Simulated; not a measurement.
# RbVSn: band-structure calculation

The run: band-structure calculation of RbVSn (3 atoms in the cell). Method and program: DFT PBE, scalar-relativistic, plane waves, PAW, spin-polarised.

The structure was made by a generator, so it may or may not be a known phase. Figures and captions count atoms from 1; the log counts them from 0 in places.

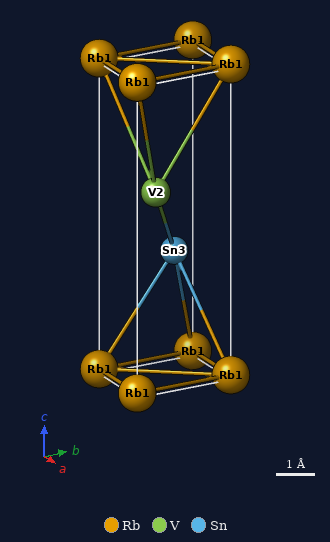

The structure as given in the input (ball-and-stick view of the cell of the calculation, seen slightly off an axis; atoms are numbered from 1 in the order of the input). An atom can appear more than once, as a periodic image.

Input:
```yaml
crystal:
  lattice:
    - [3.5750516977, 0.0, 0.0]
    - [-1.7875258489, 3.0960855901, 0.0]
    - [0.0, 0.0, 8.344238966]
  atoms:
    - { symbol: Rb, position: [0.0, 0.0, 0.0152450932] }
    - { symbol: V, position: [0.6666666667, 0.3333333333, 0.6161765401], spin: 2.87 }
    - { symbol: Sn, position: [0.3333333333, 0.6666666667, 0.3837676966] }
basis:
  ecutwfc: 420
kpoints:
  mp_grid: { grid: [12, 12, 6] }
  band_path:
    path:
      - [[0.0, 0.0, 0.0], [0.5, 0.0, 0.0], [0.33333333, 0.33333333, 0.0], [0.0, 0.0, 0.0], [0.0, 0.0, 0.5], [0.5, 0.0, 0.5], [0.33333333, 0.33333333, 0.5], [0.0, 0.0, 0.5]]
      - [[0.5, 0.0, 0.5], [0.5, 0.0, 0.0]]
      - [[0.33333333, 0.33333333, 0.5], [0.33333333, 0.33333333, 0.0]]
    npoints: 14
hamiltonian:
  xc: pbe
scf:
  occupations: { method: gaussian, width: 0.1 }
  n_extra_bands: 7
output:
  forces: true
  stress: true
  eigenvalues: true
  populations: true
  dos: { projected: true, de: 0.02, nscf_kmesh: { grid: [15, 15, 8] } }
  bader: true
  write_density: true
  write_potential: true
  elf: true
  volumetric_format: npy
magnetization:
  spin_polarized: true
checkpoint:
  read: start.run
  write: ck
  compress: false
  write_wavefunctions: false
  write_every: 100000
```

Run as:
```bash
dft run input.yaml --threads 1 --pin off --max-ram 2560MiB --backend cpu --events-out ev --progress --plain --runs-dir out
```

Log:
```
Warning: checkpoint.read: spin seed differs: saved f269421beabc…, current 6a8e5a1f865c…; the loaded state replaces the seed-built initial guess (but the starting_ns of a DFT+U solve that opens without the state's occupation matrices), so the run may converge into the producing seed's basin, or, where the symmetry group that follows from this deck's starting moments and starting_ns does not hold the saved magnetisation, lose that magnetisation at its first build. Where atoms have moved since the state was saved, this difference can also decide whether moments are moved with them. A self-consistent run of this deck without the state starts from its starting moments and, under a DFT+U term, its starting_ns
scf.n_extra_bands = 7 over 18 filled bands (N_el = 36.0): the run solves 25 bands
Engine: dft, x86_64-unknown-linux-gnu
Pseudopotentials: kind: paw
Pseudopotential: Rb, paw, valence charge 9, recommended cutoff 420 eV (normal), Rb.paw
Pseudopotential: V, paw, valence charge 13, recommended cutoff 420 eV (normal), V.paw
Pseudopotential: Sn, paw, valence charge 14, recommended cutoff 420 eV (normal), Sn.paw
Functional definition: PBE
  parameter kappa = 0.804
  parameter beta = 0.06672455060314922
  exchange = pbe_x(kappa = kappa, mu = beta*pi^2/3)
  correlation = pbe_c(beta = beta)
Crystal: 3 atoms, lattice volume = 92.360 Å³
Basis set: ecut = 420 eV, 1749 PW (Γ), exchange–correlation on 48×48×120 points (8 copies of the dense FFT grid, shifted against one another)
Bands: 25, of which v1, the nominal top of the filled ones, is band 18 counted from 1 (17 counted from 0)
Symmetry: 6 space group operations
Space group: P3m1 (ITA 156), of the structure as read, at distance tolerance 4.5e-5 Å
Magnetic group: BNS 156.49 (UNI 1279), of the structure as read, at distance tolerance 4.5e-5 Å
k-points: 100 of 864 (time reversal used)
Non-local potential: Rb, projectors of the file, l = 0: 3, l = 1: 2, l = 2: 2
Non-local potential: V, projectors of the file, l = 0: 3, l = 1: 2, l = 2: 3, l = 3: 1
Non-local potential: Sn, projectors of the file, l = 0: 2, l = 1: 2, l = 2: 2, l = 3: 2
PAW form: soft (Blöchl's): semilocal exchange-correlation on the pseudo side does not see the compensation charge
PAW one-centre angular grid: Rb, 110 points (default); XC on 64 Gauss nodes
PAW one-centre angular grid: V, 590 points (default); XC on 64 Gauss nodes
PAW one-centre angular grid: Sn, 590 points (default); XC on 64 Gauss nodes
Initial density: read from a saved state, or passed on in memory by an earlier SCF of this step, an earlier step, the calling program or the single point that the run made first
Stability of the state it starts from, as read at its close in the collinear treatment: not read negative (Ritz values of 1 − χ₀K, real part plus size of imaginary part, from 0.49 to 0.99, by its mixing steps under the symmetry group of the SCF that read it); its run was given moments
Starting moments: Σ|m| = 2.87 μB on 1 of 3 sites; this step starts from the density that it was given
Initial wavefunctions: pseudopotential atomic-orbital guess
Functional: x = pbe(κ = 0.804, μ = 0.2195149727645171), c = pbe(β = 0.06672455060314922)
iter 1 solved again at ethr=4.19e-6 eV; its pass at ethr=3.10e-3 eV (dr2=1.51e-3 eV) is discarded
SCF iter   1: F=—  HF=-12201.787296 eV  |F-HF|=—  |Δ(HF+E_count)|=         —  Δρ=7.47e-7 (↑7.47e-7 ↓4.92e-7)  dr2=1.78e-9  dr2_m=5.75e-11  M=3.155 μB ∫|m|=3.387 μB  β_m=0.30  ethr=4.19e-6  ⟨swp⟩=3.8  Hψ=36956  notcnv=0
eigensolver tolerance schedule: the retry pair's looser diagonalisation over-reported the residual by 849502.82 of it (diagonalisation noise at an unbounded share of the residual, at the tolerance the schedule requests for it); recorded, not acted on — ethr = c·dr2/N_el stays at c = 1.0e-1
preconditioner: auto → Kerker (q_TF=auto, 2.332 Å⁻¹)  [metal: Δε(μ)=0.010 eV  Ē_g=8.584 eV  σ=0.100 eV  W_gap=0.06  n_scr=24 (ndim 8)  ℏωp=15.5 eV  f_vac=0.000  D(μ)=3.31/eV (n_scr^D=36)]
spin=Collinear: Kerker preconditioning applied to the charge; magnetization (m = ρ↑ − ρ↓) channel mixes plain (no charge-response kernel on spin).
SCF iter   2: F=—  HF=-12201.787296 eV  |F-HF|=—  |Δ(HF+E_count)|=   4.07e-7  Δρ=7.08e-7 (↑7.08e-7 ↓1.49e-7)  dr2=1.12e-9  dr2_m=8.72e-11  M=3.155 μB ∫|m|=3.387 μB  β_m=0.24  ethr=4.93e-12  ⟨swp⟩=12.9  Hψ=38746  notcnv=0
SCF iter   3: F=-12201.787296 eV  HF=-12201.787296 eV  |F-HF|=1.06e-10  |Δ(HF+E_count)|=  7.09e-11  Δρ=2.06e-7 (↑2.06e-7 ↓1.05e-7)  dr2=1.37e-10  dr2_m=5.59e-12  M=3.155 μB ∫|m|=3.387 μB  ethr=3.11e-12  ⟨swp⟩=5.0  Hψ=19860  notcnv=0
SCF 1 converged in 3 iterations: F = -12201.787296 eV  dr2 = 1.37e-10
  greatest PAW one-centre occupation: 0.999 electrons in one spin orbital (limit 2), on the V atom at site 1 (counted from 0), in its partial waves of l = 0
NSCF: frozen V_eff on 129 k-points
NSCF: frozen V_eff on 192 k-points
SCF converged after 3 iterations
Magnetization: 3.1554 μB (19.5777 up, 16.4223 down)
Absolute magnetization: 3.3884 μB (∫|ρ↑−ρ↓|, with the PAW one-centre terms)
Spin contamination: 0.1421 ħ² per cell (⟨S²⟩ above its minimum at these occupations)
Per-site moments (μB) at R_I (Å): [(0.00959261245079874, 1.474708825312947), (2.6069926444712777, 1.1682651645464035), (-0.028762182520642464, 1.1682651645464035)]
Free energy (F): -12201.787296 eV
Harris-Foulkes:  -12201.787296 eV  (|F-HF|=1.06e-10)
Internal energy: -12201.770735 eV  (E = F + TS)
E sigma→0 (E₀):  -12201.779015 eV
Entropy (-TS):   -0.016561 eV (-5.520 meV/atom)
Fermi energy:    8.236277 eV
--- Per-component energies (eV) ---
  E_band       = -426.568042
  E_kinetic    = 711.687489
  E_local      = -3574.449122  (includes V_loc(G=0)·N_el)
  E_nonlocal   = 102.159005
  E_hartree    = 1661.963629
  E_xc         = -640.507389
  E_vxc        = -394.218226  (∫ρ·V_xc dr)
  E_paw        = -7870.905433  (= ΣΔE_a)
  E_vpaw       = -595.675017  (= ΣTr[D̂ρ^β])
  E_aug_tail   = 0.000269  (compensation charges beyond the density's cutoff)
  E_ewald      = -2591.719183
  E_smearing   = -0.016561  (= −TS)
  E_closure    = -0.000000  (closes the sum)
  Σ components = -12201.787296   (vs F -12201.787296, Δ=0.00e0)
--- Forces (eV/Å), atoms counted from 1 ---
  atom   1  Rb    -0.00000000     0.00000000    -0.00017195
  atom   2  V     -0.00000000     0.00000000    -0.00037516
  atom   3  Sn    -0.00000000     0.00000000     0.00055016
  max |Σ_I F_I| component: 3.05e-6 eV/Å
--- Stress (GPa, compression-positive) ---
       -0.002770      -0.000000      -0.000000
       -0.000000      -0.002770       0.000000
       -0.000000       0.000000      -0.001302
  P = ⅓ Tr σ = -0.0023 GPa (-0.023 kbar)
--- Band table (eV; the first three rows and the last of 200) ---
  k-point 0 ↑: bands = ["-56.7249", "-30.5986", "-30.5986", "-30.5692", "-20.6618", "-12.8378", "-12.8378", "-12.7264", "-12.7207", "-12.7207", "-4.7309", "-4.1387", "-4.1387", "-0.6930", "4.5494", "6.1827", "7.5692", "7.5692", "7.6453", "8.0105", "8.0105", "9.6818", "12.9747", "12.9747", "13.9693"]
  k-point 1 ↑: bands = ["-56.7249", "-30.5986", "-30.5986", "-30.5692", "-20.6618", "-12.8378", "-12.8378", "-12.7264", "-12.7207", "-12.7207", "-4.7325", "-4.1387", "-4.1387", "-0.6782", "4.3833", "6.4237", "7.5689", "7.5689", "7.6774", "8.0102", "8.0102", "9.5460", "12.9897", "12.9897", "13.9605"]
  k-point 2 ↑: bands = ["-56.7249", "-30.5986", "-30.5986", "-30.5692", "-20.6618", "-12.8378", "-12.8378", "-12.7264", "-12.7208", "-12.7208", "-4.7358", "-4.1387", "-4.1387", "-0.6480", "4.1263", "6.8320", "7.5682", "7.5682", "7.8073", "8.0096", "8.0096", "9.2067", "13.0209", "13.0209", "13.9441"]
  k-point 99 ↓: bands = ["-54.1867", "-28.1548", "-28.1537", "-27.9513", "-20.4438", "-12.8065", "-12.8049", "-12.7564", "-12.7539", "-12.6873", "-5.1443", "-5.1400", "-4.3575", "2.5723", "6.1403", "6.2063", "7.7342", "9.1289", "9.2208", "9.9324", "10.6543", "11.1907", "11.2976", "11.4658", "12.1098"]
--- Löwdin populations: 3 sites ---
  site symbol       q [e]    m [muB]
     0     Rb      8.5107     0.0131
     1      V     12.5957     3.2093
     2     Sn     14.5991    -0.1669
  spilling = 0.008183 (of n_electrons = 36.000000)
--- Bader charges: 3 sites ---
  site symbol  charge [e]  shift [e]    m [muB]
     0     Rb      0.5318     0.0000     0.0210
     1      V      0.1439     0.0011     3.1176
     2     Sn     -0.6757     0.0011     0.0167
  estimated error of the sums over rays = 2.0e-4 e
```

File bader_charges.tsv:
```
# site	symbol	x_ang	y_ang	z_ang	partial_charge_e	electrons	volume_ang3	relative_density_drop	shared_charge_e	partial_wave_shift_e	spin_moment_mub
# quadrature_error_electrons = 2.0e-4
0	Rb	0.0000	0.0000	0.1272	0.53182	36.46818	29.21	-	0.53182	0.00000	0.02102
1	V	1.7875	1.0320	5.1415	0.14392	22.85608	28.08	-	0.14392	0.00113	3.11763
2	Sn	0.0000	2.0641	3.2022	-0.67574	50.67574	35.07	-	-0.67574	0.00113	0.01672
```

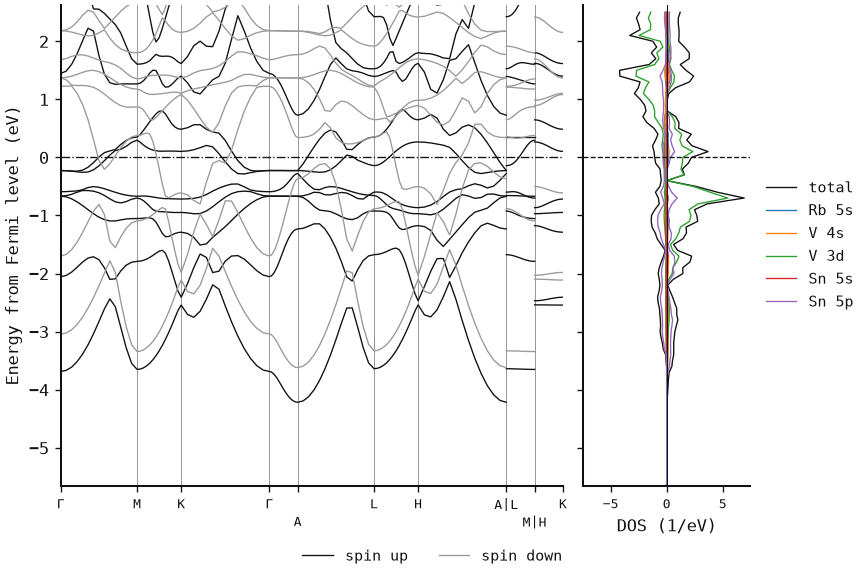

Band structure along Γ–M–K–Γ–A–L–H–A|L–M|H–K and density of states (projected on Löwdin-orthogonalised atomic shells), with energies from the Fermi level. Bands cross the Fermi level: a metal at this level of theory.

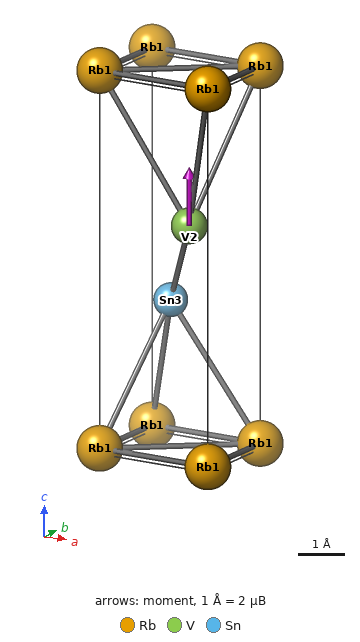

Magnetic moments of the sites as pink arrows (ball-and-stick view of the cell of the calculation, seen slightly off an axis; atoms are numbered from 1 in the order of the input); small moments hardly show. The run is collinear, so the axis drawn is arbitrary. Site moments: V2 (2.61 μB). They are counted near the atoms and needn't add up to the moment of the cell.

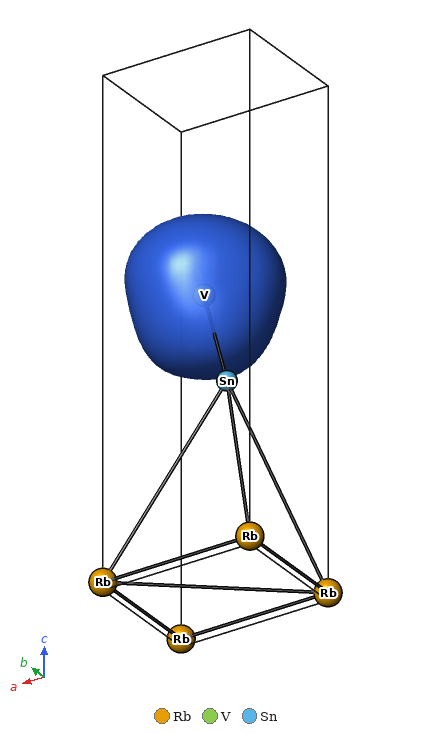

Isosurfaces of the spin density (up minus down) at +0.06 (blue) and −0.06 e/Å³ (red), seen at an oblique angle. Sticks mark near contacts. The outline is the cell set on symmetry axes. The cell of the calculation (3 atoms) carries 3.2 μB net. Only one sign reaches the isovalue. The fields are those of the smooth PAW valence density.

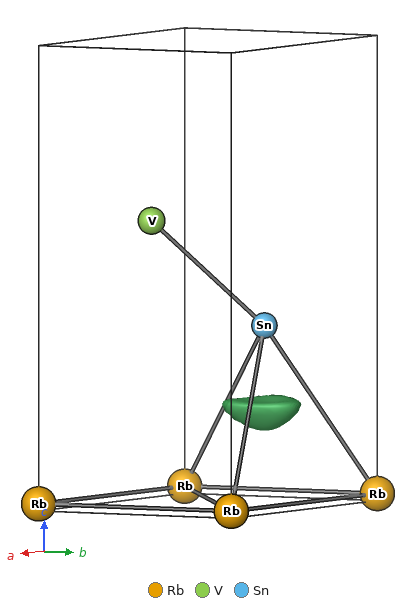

Isosurface of the electron localisation function at 0.7 (green), seen at an oblique angle. Only the valence region is drawn (cores and ρ < 0.01 e/Å³ removed). Sticks mark near contacts. The outline is the cell set on symmetry axes. Values along the shortest contacts: V–Sn (2.83 Å): the ELF is about 0.45 at the midpoint (no shared electron pair). Rb–Rb (3.58 Å): the ELF is about 0 at the midpoint; no localised pair between them.

Summary:

| quantity | value |
| --- | --- |
| outcome | converged |
| space group (tolerance 0.01 Å) | P3m1 (156) |
| electrons treated | 36 |
| free energy | −12201.7873 eV |
| Fermi energy | 8.236 eV |
| gap on the k-point mesh | none (metallic) |
| net moment of the cell | 3.16 μB |
| integrated absolute moment | 3.39 μB |
| pressure | 0.00 GPa |
| largest force (length of the vector) | 0.001 eV/Å |
| hardware | 1 thread of Intel Xeon @ 2.50GHz (Skylake/Cascade Lake), 189 GiB of memory available, shared host |
| wall time | 4.1 min |
| peak memory | 0.68 GiB |

Remarks:

The program warns: the state was not tested for a lower one.
